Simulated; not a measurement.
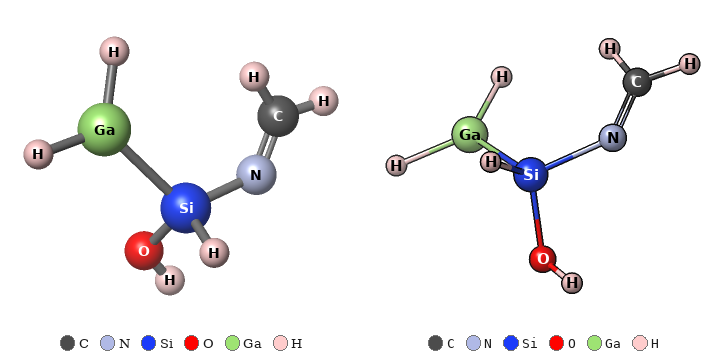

Two views of one molecule.

Identify the structure.

It has 11 atoms: 1 carbon, 6 hydrogen, 1 gallium, 1 nitrogen, 1 oxygen and 1 silicon (CH6GaNOSi). SMILES: `C=N[Si@H](O)[GaH2]`. Among its groups: imine, Si–H bond, Si–O bond, Si–N bond. This geometry has C1 symmetry. Coordination: 1 C trigonal planar; 1 N bent; 1 Si tetrahedral; 1 O bent; 1 Ga trigonal planar.

The parts below concern this one geometry. Atoms keep their numbers from picture to picture. Computed geometry: PBE0-D4/def2-TZVP optimisation.

**Levels of theory compared**

Program: an electronic-structure code.

At this fixed geometry, give vertical IP (eV) at these levels: B2PLYP (frozen core)/def2-TZVPP; B3LYP-D4/def2-TZVPP; CCSD(T)/CBS (MP2 limit from def2-TZVPP and def2-QZVPP plus CCSD(T) − MP2); PBE-D4/def2-TZVPP; PBE0-D4/def2-TZVPP; r2SCAN-D4/def2-TZVPP; ωB97M-V/def2-TZVPP; ωB97X-V/def2-TZVPP.

```json
{"level": "B2PLYP (frozen core)/def2-TZVPP", "vertical IP (eV)": "8.70"}
{"level": "B3LYP-D4/def2-TZVPP", "vertical IP (eV)": "8.62"}
{"level": "CCSD(T)/CBS (MP2 limit from def2-TZVPP and def2-QZVPP plus CCSD(T) − MP2)", "vertical IP (eV)": "9.04"}
{"level": "PBE-D4/def2-TZVPP", "vertical IP (eV)": "8.32"}
{"level": "PBE0-D4/def2-TZVPP", "vertical IP (eV)": "8.58"}
{"level": "r2SCAN-D4/def2-TZVPP", "vertical IP (eV)": "8.41"}
{"level": "ωB97M-V/def2-TZVPP", "vertical IP (eV)": "8.79"}
{"level": "ωB97X-V/def2-TZVPP", "vertical IP (eV)": "8.82"}
```

**Vibrations**

Harmonic vibrations computed with RKS PBE0-D4/def2-TZVP at a stationary point of the same level.

Question: List the wavenumbers.

Answer: 27 modes: 61, 88, 98, 147, 188, 267, 309, 355, 409, 530, 569, 700, 740, 779, 824, 865, 925, 1124, 1219, 1520, 1769, 1931, 1951, 2167, 2972, 3064, 3888 cm⁻¹.

**Charges**

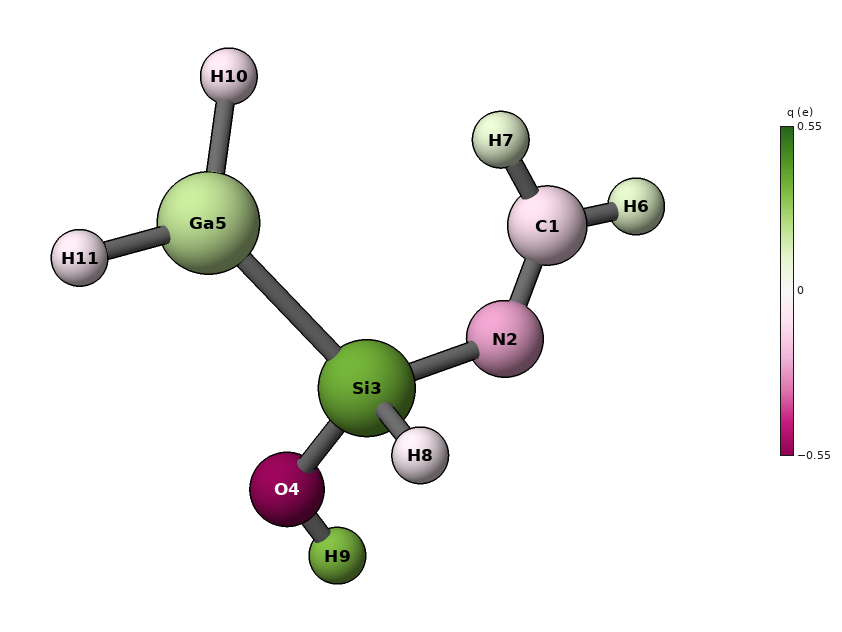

Atoms are coloured by their Mulliken charges. Properties computed with RKS PBE0-D4/def2-TZVP.

Give the Mulliken charges atom by atom.

| atom | value (e) |
| --- | --- |
| C1 | −0.11 |
| N2 | −0.25 |
| Si3 | 0.36 |
| O4 | −0.52 |
| Ga5 | 0.19 |
| H6 | 0.12 |
| H7 | 0.10 |
| H8 | −0.06 |
| H9 | 0.32 |
| H10 | −0.08 |
| H11 | −0.07 |

Mulliken values depend strongly on the basis set and can even reverse the polarity of a bond.

Timing: 16 of the runs behind this (inputs of 11 atoms) took 4.7 s to 2.2 min of wall time each (median 16 s), on 2 threads of AMD EPYC 7R13, plus one NVIDIA H100 GPU for 2 of the runs. Of these: PBE-D4/def2-TZVPP single point, 4.7 s on 2 threads; B3LYP-D4/def2-TZVPP single point, 11 s on 2 threads; B3LYP-D4/def2-TZVPP, 16 s on 2 threads; r2SCAN-D4/def2-TZVPP, 22 s on 2 threads; wB97X-V/def2-TZVPP, 37 s on 2 threads; PBE0-D4/def2-TZVP vibrational analysis, 2.2 min on one NVIDIA H100 GPU, with 2 threads. The times give a sense of scale, and aren't a controlled comparison. The hosts and some GPUs were shared, so the times are rough. The program was a development build.
